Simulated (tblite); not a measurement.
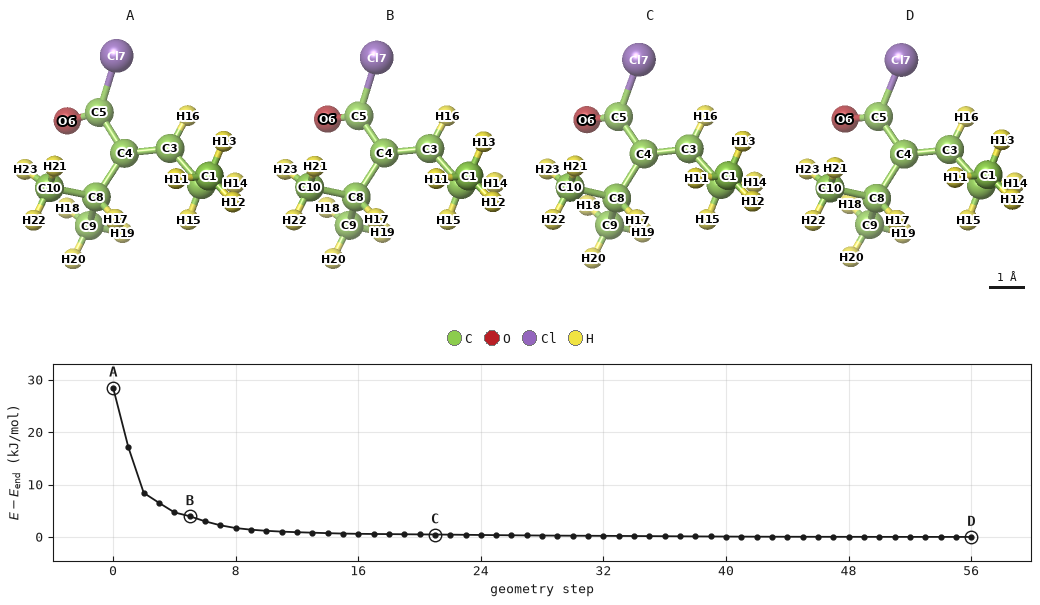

Frames of a relaxation of C₈H₁₃ClO, marked on the history of the run. A ball-and-stick model, seen at a tilt.

All numbers below come from GFN2-xTB geometry optimisation, gas phase (tblite 0.8.0). 

> What happens along the run?

After 56 geometry steps the energy has fallen by 28.5 kJ/mol. The atom that moves furthest after the best rigid fit is the Cl atom (0.19 Å). Largest moves by element: Cl 0.19 Å, O 0.15 Å, H 0.15 Å, C 0.12 Å. Among the contacts that change: C–C 1.519 → 1.463 Å, C–O 1.237 → 1.188 Å, C–Cl 1.752 → 1.790 Å, C–C 1.358 → 1.339 Å. Among the angles between lasting bonds that change: C–C–O 118.0° → 128.6°, C–C–Cl 119.2° → 113.9°, O–C–Cl 122.8° → 117.5°. Cost: 0.55 s on 1 thread of Arm Neoverse V1 (shared host). From step 0 to 5: a C atom moves most (0.10 Å), energy −24.5 kJ/mol. From step 5 to 21: the Cl atom moves most (0.09 Å), energy −3.49 kJ/mol. From step 21 to 56: the O atom moves most (0.11 Å), energy −0.46 kJ/mol.

| step | E − E(0), kJ/mol |
| --- | --- |
| 0 | 0.00 |
| 1 | -11.42 |
| 2 | -20.09 |
| 3 | -21.99 |
| 4 | -23.81 |
| 5 | -24.54 |
| 6 | -25.51 |
| 7 | -26.27 |
| 8 | -26.80 |
| 9 | -27.11 |
| 10 | -27.32 |
| 12 | -27.59 |
| 15 | -27.85 |
| 17 | -27.93 |
| 20 | -28.01 |
| 22 | -28.06 |
| 25 | -28.15 |
| 27 | -28.20 |
| 29 | -28.24 |
| 32 | -28.28 |
| 34 | -28.32 |
| 37 | -28.37 |
| 39 | -28.41 |
| 41 | -28.43 |
| 44 | -28.46 |
| 46 | -28.47 |
| 49 | -28.48 |
| 51 | -28.48 |
| 54 | -28.49 |
| 56 | -28.49 |
